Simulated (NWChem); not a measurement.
# Run report: CH2ClN, single-point calculation

CH2ClN, computed with PBE/cc-pVDZ, RKS (NWChem 7.3.0).

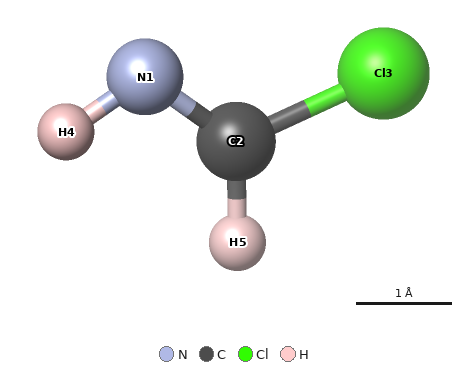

*The input geometry (ball-and-stick view, seen at a tilt; atoms are numbered from 1 in the order of the input).*

Bond lengths as drawn: C–Cl 1.73 Å, C–H 1.09 Å, C–N 1.25 Å and H–N 1.02 Å.

Input file
```
start run
memory total 2200 mb
geometry units angstroms noautosym nocenter noautoz
   N       -2.983980       3.920050       1.124200
   C       -3.650280       3.550140       2.111700
   Cl      -3.017790       2.392610       3.229800
   H       -3.507380       4.601160       0.576230
   H       -4.651690       3.869260       2.403670
end
basis spherical bse
   * library cc-pVDZ
end
dft
   xc xpbe96 cpbe96
   grid fine
   convergence energy 1e-08
   maxiter 100
   mulliken
   print low
end
task dft energy
```

Machine: 1 thread of Intel Xeon (Emerald Rapids), 16 GiB of memory available, shared host.

Launch command:
```bash
nwchem run.nw > run.out
```

The program's output
```
Northwest Computational Chemistry Package (NWChem) 7.3.0
             --------------------------------------------------------

           Job information
           ---------------

    nwchem branch   = 7.3.0
    use scalapack   = T
    input           = run.nw
    prefix          = run.
    data base       = ./run.db
    status          = startup
    nproc           =        1

           Memory information
           ------------------

    heap     =     72089598 doubles =      550.0 Mbytes
    stack    =     72089595 doubles =      550.0 Mbytes
    global   =    144179200 doubles =     1100.0 Mbytes (distinct from heap & stack)
    total    =    288358393 doubles =     2200.0 Mbytes
    verify   = yes
    hardfail = no

           Directory information
           ---------------------

  0 permanent = .
  0 scratch   = .

                                NWChem Input Module
                                -------------------

 Scaling coordinates for geometry "geometry" by  1.889725989
 (inverse scale =  0.529177249)

                             Geometry "geometry" -> ""
                             -------------------------

 Output coordinates in angstroms (scale by  1.889725989 to convert to a.u.)

  No.       Tag          Charge          X              Y              Z
 ---- ---------------- ---------- -------------- -------------- --------------
    1 N                    7.0000    -2.98398000     3.92005000     1.12420000
    2 C                    6.0000    -3.65028000     3.55014000     2.11170000
    3 Cl                  17.0000    -3.01779000     2.39261000     3.22980000
    4 H                    1.0000    -3.50738000     4.60116000     0.57623000
    5 H                    1.0000    -4.65169000     3.86926000     2.40367000

      Atomic Mass
      -----------

      N                 14.003070
      C                 12.000000
      Cl                34.968850
      H                  1.007825

 Effective nuclear repulsion energy (a.u.)      89.8849903666

            Nuclear Dipole moment (a.u.)
            ----------------------------
        X                 Y               Z
 ---------------- ---------------- ----------------
  -193.2264476473   184.9776803236   148.2038393530

            XYZ format geometry
            -------------------
     5
 geometry
 N                    -2.98398000     3.92005000     1.12420000
 C                    -3.65028000     3.55014000     2.11170000
 Cl                   -3.01779000     2.39261000     3.22980000
 H                    -3.50738000     4.60116000     0.57623000
 H                    -4.65169000     3.86926000     2.40367000

 ==============================================================================
                                internuclear distances
 ------------------------------------------------------------------------------
       center one      |      center two      | atomic units |  angstroms
 ------------------------------------------------------------------------------
    2 C                |   1 N                |     2.35720  |     1.24738
    3 Cl               |   2 C                |     3.26768  |     1.72918
    4 H                |   1 N                |     1.92542  |     1.01889
    5 H                |   2 C                |     2.06137  |     1.09083
 ------------------------------------------------------------------------------
                         number of included internuclear distances:          4
 ==============================================================================

 ==============================================================================
                                 internuclear angles
 ------------------------------------------------------------------------------
        center 1       |       center 2       |       center 3       |  degrees
 ------------------------------------------------------------------------------
    2 C                |   1 N                |   4 H                |   110.46
    1 N                |   2 C                |   3 Cl               |   121.00
    1 N                |   2 C                |   5 H                |   127.99
    3 Cl               |   2 C                |   5 H                |   111.01
 ------------------------------------------------------------------------------
                            number of included internuclear angles:          4
 ==============================================================================

 Summary of "ao basis" -> "" (spherical)
 ------------------------------------------------------------------------------
       Tag                 Description            Shells   Functions and Types
 ---------------- ------------------------------  ------  ---------------------
 *                          cc-pVDZ                   on all atoms

  pbe96 is a nonlocal functional; adding pw91lda local functional.

                                 NWChem DFT Module
                                 -----------------

                      Basis "ao basis" -> "ao basis" (spherical)
                      -----
  [basis functions not shown]

 Summary of "ao basis" -> "ao basis" (spherical)
 ------------------------------------------------------------------------------
       Tag                 Description            Shells   Functions and Types
 ---------------- ------------------------------  ------  ---------------------
 N                          cc-pVDZ                  6       14   3s2p1d
 C                          cc-pVDZ                  6       14   3s2p1d
 Cl                         cc-pVDZ                  8       18   4s3p1d
 H                          cc-pVDZ                  3        5   2s1p

  Caching 1-el integrals
   Time after variat. SCF:      0.5

     ---------------------------------------------
      Total Density - Mulliken Population Analysis
     ---------------------------------------------

    Atom       Charge   Shell Charges
 -----------   ------   -------------------------------------------------------
    1 N    7     7.58   2.00  0.84  0.75  2.48  1.49  0.03
    2 C    6     5.51   2.00  0.71  0.47  1.55  0.66  0.11
    3 Cl  17    17.20   2.00  2.01  0.95  0.95  6.00  3.09  2.17  0.02
    4 H    1     0.79   0.61  0.13  0.05
    5 H    1     0.92   0.68  0.21  0.03
   Time prior to 1st pass:      0.5

           Memory utilization after 1st SCF pass:
           Heap Space remaining (MW):       37.22            37216078
          Stack Space remaining (MW):       72.09            72089140

   convergence    iter        energy       DeltaE   RMS-Dens  Diis-err    time
 ---------------- ----- ----------------- --------- --------- ---------  ------
 d= 0,ls=0.0,diis     1   -553.8564442646 -6.44D+02  2.64D-02  7.41D-01     1.5
 d= 0,ls=0.0,diis     2   -553.4941403860  3.62D-01  2.02D-02  3.76D+00     2.5
 d= 0,ls=0.0,diis     3   -553.9329210049 -4.39D-01  6.30D-03  8.45D-02     3.4
 d= 0,ls=0.0,diis     4   -553.9361770329 -3.26D-03  3.33D-03  5.48D-02     4.3
 d= 0,ls=0.0,diis     5   -553.9439858414 -7.81D-03  3.24D-04  5.27D-04     5.3
  Resetting Diis
 d= 0,ls=0.0,diis     6   -553.9440515904 -6.57D-05  5.56D-05  1.01D-05     6.3
 d= 0,ls=0.0,diis     7   -553.9440529138 -1.32D-06  2.99D-05  9.97D-07     7.2
 d= 0,ls=0.0,diis     8   -553.9440528822  3.16D-08  1.70D-05  1.19D-06     8.2
 d= 0,ls=0.0,diis     9   -553.9440530369 -1.55D-07  4.32D-06  1.75D-07     9.1
 d= 0,ls=0.0,diis    10   -553.9440530576 -2.08D-08  6.21D-07  2.35D-09    10.1
 d= 0,ls=0.0,diis    11   -553.9440530579 -2.93D-10  9.54D-08  3.47D-11    11.1

         Total DFT energy =     -553.944053057940
      One electron energy =     -940.396075560251
           Coulomb energy =      337.576024811108
    Exchange-Corr. energy =      -41.008992675367
 Nuclear repulsion energy =       89.884990366571

 Numeric. integr. density =       31.999999886646

     Total iterative time =     10.6s

     ---------------------------------------------
      Total Density - Mulliken Population Analysis
     ---------------------------------------------

    Atom       Charge   Shell Charges
 -----------   ------   -------------------------------------------------------
    1 N    7     7.09   2.01  0.79  0.72  2.35  1.19  0.03
    2 C    6     6.02   2.01  0.70  0.44  2.02  0.73  0.12
    3 Cl  17    17.04   2.00  2.03  0.97  0.93  6.00  3.08  2.00  0.04
    4 H    1     0.90   0.73  0.12  0.06
    5 H    1     0.94   0.75  0.17  0.03

     -------------------------------------------
      Total Density - Lowdin Population Analysis
     -------------------------------------------

    Atom       Charge   Shell Charges
 -----------   ------   -------------------------------------------------------
    1 N    7     7.00   1.89  0.72  0.59  2.16  1.56  0.08
    2 C    6     6.18   1.88  0.61  0.42  1.81  1.15  0.32
    3 Cl  17    16.87   2.00  1.79  1.05  0.90  5.97  2.94  2.17  0.05
    4 H    1     0.95   0.59  0.22  0.14
    5 H    1     1.00   0.63  0.29  0.09

 Task  times  cpu:       11.1s     wall:       11.1s
 Total times  cpu:       11.1s     wall:       11.1s
```

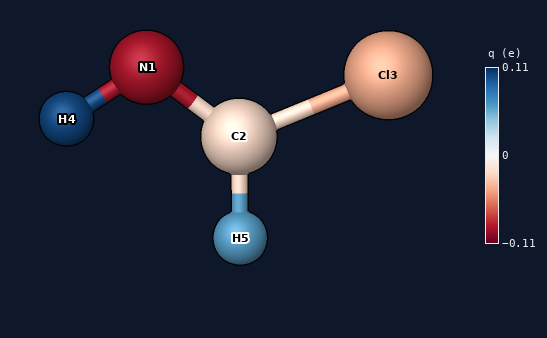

*Mulliken charges, as the colour of each atom (ball-and-stick view, seen on its broad side; atoms are numbered from 1 in the order of the input).*

By element: N −0.09, C −0.02, Cl −0.04 and H +0.06 to +0.10 e.

Summary

| quantity | value |
| --- | --- |
| outcome | converged |
| total energy | −553.944053 hartree |
| wall time | 12 s |
| peak memory | 0.11 GiB |
